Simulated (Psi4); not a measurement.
**One shape, several levels: C3H6O2 (methyl acetate)**

Wanted: a comparison of 3 runs (BHLYP/6-31G*, CAM-B3LYP/6-31G*, wB97X/6-31G*) of C3H6O2 (methyl acetate). 

The results are computed with Psi4 1.11.

## Step 1: Starting point

C3H6O2 has 11 atoms, charge 0, and is taken as a singlet. As SMILES, `COC(C)=O`. The C1–H6 distance was set to 1.964 Å, away from the relaxed value. At this shape a bond of the SMILES string is far longer than usual.

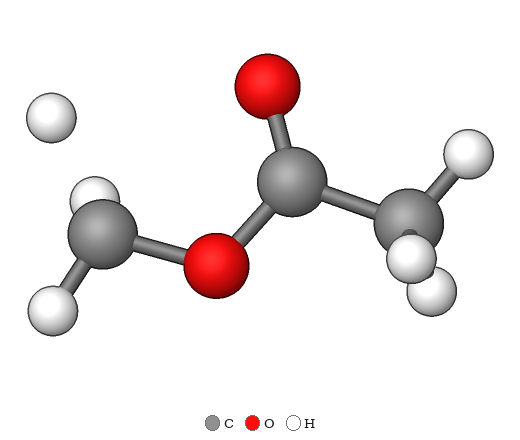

Viewed from a chosen angle; carbon grey, oxygen red, hydrogen white.

## Step 2: Energy and gradient at BHLYP/6-31G(d) (spherical functions) (run 1)

Input file c3h6o2.xyz:

```xyz
11
C3H6O2
C     -1.866123     0.414695     0.066136
O     -1.070223    -0.747705    -0.138064
C      0.099877    -0.537205    -0.758964
C      0.859277    -1.817305    -0.923864
O      0.466977     0.546495    -1.124164
H     -0.908700     1.724200     1.172600
H     -2.118523     0.880595    -0.887464
H     -2.766223     0.073995     0.573036
H      1.051477    -2.263305     0.053736
H      1.798077    -1.619605    -1.434564
H      0.264277    -2.531805    -1.495664
```

Input file run.py:

```python
import psi4

psi4.set_memory('1600 MB')
psi4.set_num_threads(1)
psi4.core.set_output_file('output.dat', False)

with open('c3h6o2.xyz') as f:
    atoms = ''.join(f.readlines()[2:])
geom = psi4.geometry('0 1\n' + atoms + 'symmetry c1\nno_reorient\nno_com')

options = {'basis': '6-31G*', 'puream': True, 'e_convergence': 1e-09, 'd_convergence': 1e-08, 'scf_type': 'pk', 'dft_radial_points': 99, 'dft_spherical_points': 590}
psi4.set_options(options)

E, wfn = psi4.gradient("bhhlyp", molecule=geom, return_wfn=True)
print('gradient / Eh bohr^-1')
print(E.np.round(6))
print(f'energy = {wfn.energy():.10f} Eh')
```

On the command line:

```console
$ python run.py
```

output.dat:

```text
[...]
  Running in c1 symmetry.
[...]
  Nuclear repulsion =  180.049590102337106
[...]
  Multiplicity = 1
[...]
  Nalpha       = 20
  Nbeta        = 20
[...]
    Number of basis functions: 82
[...]
   @RKS iter   1:  -267.87953576573324   -6.68466e-01   8.09397e-03 ADIIS/DIIS
[...]
   @RKS iter  13:  -268.09521106004712   -8.52651e-13   3.63686e-09 DIIS
[...]
  @RKS Final Energy:  -268.09521106004712
   => Energetics <=
    Nuclear Repulsion Energy =            180.0495901023371061
    One-Electron Energy =                -721.2179834477193481
    Two-Electron Energy =                 291.4873745105429066
    DFT Exchange-Correlation Energy =     -18.4141922252077705
    Empirical Dispersion Energy =           0.0000000000000000
    VV10 Nonlocal Energy =                  0.0000000000000000
    Total Energy =                       -268.0952110600471201
[...]
 Multipole Moments:
 ------------------------------------------------------------------------------------
     Multipole            Electronic (a.u.)      Nuclear  (a.u.)        Total (a.u.)
 ------------------------------------------------------------------------------------
 L = 1.  Multiply by 2.5417464519 to convert [e a0] to [Debye]
 Dipole X            :         24.0041911          -24.4670344           -0.4628433
 Dipole Y            :         31.2447747          -32.0960439           -0.8512692
 Dipole Z            :         41.2222753          -41.2268245           -0.0045492
 Magnitude           :                                                    0.9689705
[...]
  -Total Gradient:
     Atom            X                  Y                   Z
    ------   -----------------  -----------------  -----------------
       1       -0.027854791286    -0.009313495937    -0.021107811326
       2        0.014603060926    -0.031224506027    -0.010674786206
       3       -0.010748710529    -0.010158226274     0.007826013883
       4       -0.001192029100     0.003616326947    -0.000482001991
       5        0.004506571152     0.012149022480    -0.002740102891
       6        0.041279860582     0.053565647924     0.045535839390
       7       -0.011784996188    -0.008292134114    -0.010796578437
       8       -0.010278087785    -0.007490028359    -0.007437211212
       9        0.000358746270    -0.001341873335     0.003118694903
      10        0.003194235607     0.000583219703    -0.001650289735
      11       -0.002082048362    -0.002094652149    -0.001593951799
[...]
```

Standard output:

```text
gradient / Eh bohr^-1
[[-0.027855 -0.009313 -0.021108]
 [ 0.014603 -0.031225 -0.010675]
 [-0.010749 -0.010158  0.007826]
 [-0.001192  0.003616 -0.000482]
 [ 0.004507  0.012149 -0.00274 ]
 [ 0.04128   0.053566  0.045536]
 [-0.011785 -0.008292 -0.010797]
 [-0.010278 -0.00749  -0.007437]
 [ 0.000359 -0.001342  0.003119]
 [ 0.003194  0.000583 -0.00165 ]
 [-0.002082 -0.002095 -0.001594]]
energy = -268.0952110600 Eh
```

Run time: 51 s. Hardware: 1 thread of Intel Xeon Platinum 8259CL at 2.50GHz (Skylake/Cascade Lake), shared host; peak memory 0.93 GiB.

## Step 3: The energy at CAM-B3LYP/6-31G(d) (spherical functions) (run 2)

Input file run.py:

```python
import psi4

psi4.set_memory('1600 MB')
psi4.set_num_threads(1)
psi4.core.set_output_file('psi4.out', False)

molecule = psi4.geometry("""
0 1
C     -3.52646138     0.78365998     0.12497893
O     -2.02242836    -1.41295767    -0.26090315
C      0.18874018    -1.01517032    -1.43423410
C      1.62379820    -3.43420873    -1.74584994
O      0.88245864     1.03272588    -2.12436208
H     -1.71719413     3.25826578     2.21589285
H     -4.00342826     1.66408338    -1.67706391
H     -5.22740387     0.13983028     1.08288110
H      1.98700356    -4.27702659     0.10154632
H      3.39787308    -3.06060988    -2.71093307
H      0.49941115    -4.78441805    -2.82639533
units bohr
symmetry c1
""")

options = {'basis': '6-31G*', 'reference': 'rks', 'puream': True, 'e_convergence': 1e-09, 'd_convergence': 1e-08, 'scf_type': 'pk', 'dft_radial_points': 99, 'dft_spherical_points': 590}
psi4.set_options(options)

energy_value, wavefunction = psi4.energy('cam-b3lyp', molecule=molecule, return_wfn=True)
psi4.oeprop(wavefunction, 'DIPOLE', 'LOWDIN_CHARGES', 'WIBERG_LOWDIN_INDICES')
print(f'cam-b3lyp energy: {energy_value:.10f} Eh')
for k, v in sorted(psi4.core.scalar_variables().items()):
    print(f'{k:45s} {v:18.10f}')
```

On the command line:

```console
$ python run.py
```

psi4.out:

```text
[...]
  Running in c1 symmetry.
[...]
  Nuclear repulsion =  180.049590166804535
[...]
  Multiplicity = 1
[...]
  Nalpha       = 20
  Nbeta        = 20
[...]
    Number of basis functions: 82
[...]
   @RKS iter   1:  -267.88387897708310   -6.27553e-01   8.81341e-03 ADIIS/DIIS
[...]
   @RKS iter  13:  -268.13331502101983   -1.98952e-12   5.37663e-09 DIIS
[...]
    Orbital Energies [Eh]
    ---------------------
    Doubly Occupied:
       1A    -19.279192     2A    -19.208114     3A    -10.391260
       4A    -10.357205     5A    -10.262348     6A     -1.200111
       7A     -1.102486     8A     -0.854834     9A     -0.776664
      10A     -0.634212    11A     -0.576612    12A     -0.555964
      13A     -0.550161    14A     -0.496824    15A     -0.477375
      16A     -0.470170    17A     -0.435730    18A     -0.396671
      19A     -0.341347    20A     -0.324353
[...]
  @RKS Final Energy:  -268.13331502101983
   => Energetics <=
    Nuclear Repulsion Energy =            180.0495901668045349
    One-Electron Energy =                -721.3200592414443690
    Two-Electron Energy =                 298.9782533133238758
    DFT Exchange-Correlation Energy =     -25.8410992597039630
    Empirical Dispersion Energy =           0.0000000000000000
    VV10 Nonlocal Energy =                  0.0000000000000000
    Total Energy =                       -268.1333150210198824
[...]
 Multipole Moments:
 ------------------------------------------------------------------------------------
     Multipole            Electronic (a.u.)      Nuclear  (a.u.)        Total (a.u.)
 ------------------------------------------------------------------------------------
 L = 1.  Multiply by 2.5417464519 to convert [e a0] to [Debye]
 Dipole X            :          0.3006112           -0.7468470           -0.4462358
 Dipole Y            :          0.3824639           -1.2003063           -0.8178424
 Dipole Z            :         -1.2701365            1.2695093           -0.0006272
 Magnitude           :                                                    0.9316614
[...]
```

Standard output:

```text
cam-b3lyp energy: -268.1333150210 Eh
CURRENT ENERGY                                   -268.1333150210
CURRENT REFERENCE ENERGY                         -268.1333150210
DD SOLVATION ENERGY                                 0.0000000000
DFT FUNCTIONAL TOTAL ENERGY                      -268.1333150210
DFT TOTAL ENERGY                                 -268.1333150210
DFT VV10 ENERGY                                     0.0000000000
DFT XC ENERGY                                     -25.8410992597
GRID ELECTRONS ALPHA                               19.9999997424
GRID ELECTRONS BETA                                19.9999997424
GRID ELECTRONS TOTAL                               39.9999994849
NUCLEAR REPULSION ENERGY                          180.0495901668
ONE-ELECTRON ENERGY                              -721.3200592414
PCM POLARIZATION ENERGY                             0.0000000000
PE ENERGY                                           0.0000000000
SCF ITERATION ENERGY                             -268.1333150210
SCF ITERATIONS                                     13.0000000000
SCF TOTAL ENERGY                                 -268.1333150210
TWO-ELECTRON ENERGY                               298.9782533133
XC GRID RADIAL POINTS                              99.0000000000
XC GRID SPHERICAL POINTS                          590.0000000000
XC GRID TOTAL POINTS                           603614.0000000000
```

Run time: 35 s. Hardware: 1 thread of Intel Xeon Platinum 8259CL at 2.50GHz (Skylake/Cascade Lake), shared host; peak memory 0.97 GiB.

## Step 4: Energy and forces at wB97X/6-31G(d) (spherical functions) (run 3)

Input file c3h6o2_ase.py:

```python
import numpy as np
from ase.calculators.psi4 import Psi4
from ase import Atoms

atoms = Atoms(['C', 'O', 'C', 'C', 'O', 'H', 'H', 'H', 'H', 'H', 'H'], positions=[
    [-1.866123, 0.414695, 0.066136],
    [-1.070223, -0.747705, -0.138064],
    [0.099877, -0.537205, -0.758964],
    [0.859277, -1.817305, -0.923864],
    [0.466977, 0.546495, -1.124164],
    [-0.908700, 1.724200, 1.172600],
    [-2.118523, 0.880595, -0.887464],
    [-2.766223, 0.073995, 0.573036],
    [1.051477, -2.263305, 0.053736],
    [1.798077, -1.619605, -1.434564],
    [0.264277, -2.531805, -1.495664],
])
calc = Psi4(atoms=atoms, method='wb97x', basis='6-31G*', memory='1600MB', num_threads=1, charge=0, multiplicity=1, label='calc', reference='rks')
calc.psi4.set_options({'puream': True, 'e_convergence': 1e-09, 'd_convergence': 1e-08, 'scf_type': 'pk', 'dft_radial_points': 99, 'dft_spherical_points': 590})
atoms.calc = calc

forces = atoms.get_forces()
print(f'energy: {atoms.get_potential_energy():.6f} eV')
print('forces / eV A^-1')
print(np.round(forces, 5))
```

On the command line:

```console
$ python c3h6o2_ase.py
```

calc.dat:

```text
[...]
  Running in c1 symmetry.
[...]
  Nuclear repulsion =  180.049590102337106
[...]
  Multiplicity = 1
[...]
  Nalpha       = 20
  Nbeta        = 20
[...]
    Number of basis functions: 82
[...]
   @RKS iter   1:  -267.98250571641904   -8.01864e-01   7.95988e-03 ADIIS/DIIS
[...]
   @RKS iter  13:  -268.18296550509984   -4.60432e-12   6.17816e-09 DIIS
[...]
  @RKS Final Energy:  -268.18296550509984
   => Energetics <=
    Nuclear Repulsion Energy =            180.0495901023371061
    One-Electron Energy =                -721.2325063445205160
    Two-Electron Energy =                 297.8281425678763981
    DFT Exchange-Correlation Energy =     -24.8281918307928180
    Empirical Dispersion Energy =           0.0000000000000000
    VV10 Nonlocal Energy =                  0.0000000000000000
    Total Energy =                       -268.1829655050998440
[...]
 Multipole Moments:
 ------------------------------------------------------------------------------------
     Multipole            Electronic (a.u.)      Nuclear  (a.u.)        Total (a.u.)
 ------------------------------------------------------------------------------------
 L = 1.  Multiply by 2.5417464519 to convert [e a0] to [Debye]
 Dipole X            :          0.2924736           -0.7468470           -0.4543734
 Dipole Y            :          0.3797116           -1.2003062           -0.8205946
 Dipole Z            :         -1.2711337            1.2695093           -0.0016245
 Magnitude           :                                                    0.9379943
[...]
  -Total Gradient:
     Atom            X                  Y                   Z
    ------   -----------------  -----------------  -----------------
       1       -0.033059823358    -0.014694689134    -0.025226015424
       2        0.020913084105    -0.022442550421    -0.015276010387
       3       -0.011286814064    -0.000323468140     0.006754486696
       4       -0.000027198051     0.003537241150    -0.001069215394
       5       -0.001539385523    -0.005653954119     0.002846772930
       6        0.040782745625     0.053566828747     0.045695204993
       7       -0.009668375737    -0.010676357122    -0.004575172706
       8       -0.004477321794    -0.004979513387    -0.009808198841
       9       -0.000677769336     0.000868759245    -0.001530521948
      10       -0.001632395555    -0.000556288940     0.001005657047
      11        0.000688955829     0.001406380987     0.001193001332
[...]
```

The script printed:

```text
energy: -7297.630200 eV
forces / eV A^-1
[[ 1.70000e+00  7.55630e-01  1.29717e+00]
 [-1.07539e+00  1.15404e+00  7.85520e-01]
 [ 5.80390e-01  1.66300e-02 -3.47330e-01]
 [ 1.40000e-03 -1.81890e-01  5.49800e-02]
 [ 7.91600e-02  2.90740e-01 -1.46390e-01]
 [-2.09713e+00 -2.75452e+00 -2.34974e+00]
 [ 4.97170e-01  5.49000e-01  2.35260e-01]
 [ 2.30230e-01  2.56060e-01  5.04360e-01]
 [ 3.48500e-02 -4.46700e-02  7.87000e-02]
 [ 8.39400e-02  2.86100e-02 -5.17100e-02]
 [-3.54300e-02 -7.23200e-02 -6.13500e-02]]
```

Wall time 45 s (1 thread of Intel Xeon Platinum 8259CL at 2.50GHz (Skylake/Cascade Lake), shared host); peak memory 0.99 GiB.

## Step 5: The series

```tsv
run	level	task	properties	energy (Eh)	dipole moment (D)	HOMO energy (eV)	LUMO energy (eV)	wall time
1	BHLYP/6-31G* (spherical functions)	gradient	–	-268.095211	2.46	-8.60	-0.43	51 s
2	CAM-B3LYP/6-31G* (spherical functions)	energy	(dipole, lowdin, wiberg)	-268.133315	2.37	-8.83	-0.30	35 s
3	wB97X/6-31G* (spherical functions)	gradient	–	-268.182966	2.38	-9.85	0.72	45 s
```

## Step 6: Summary of results

| quantity | value |
| --- | --- |
| run 3: total energy | -268.18297 Eh |
| run 3: dipole moment | 2.38 D |
| run 3: HOMO energy | -9.85 eV |
| run 3: LUMO energy | 0.72 eV |
| run 3: HOMO–LUMO gap | 10.57 eV |
| run 3: largest force on an atom | 4.184 eV/Å |

In words: The dipole moment (its size) runs from 2.37 D (CAM-B3LYP/6-31G*) to 2.46 D (BHLYP/6-31G*). The HOMO–LUMO gap runs from 8.16 eV (BHLYP/6-31G*) to 10.57 eV (wB97X/6-31G*). Totals of different functionals can't be ranked against each other. In runs 1, 2, 3 a closed-shell determinant meets a far-stretched bond, which it describes badly. All runs together took 2.2 min, the longest 51 s.
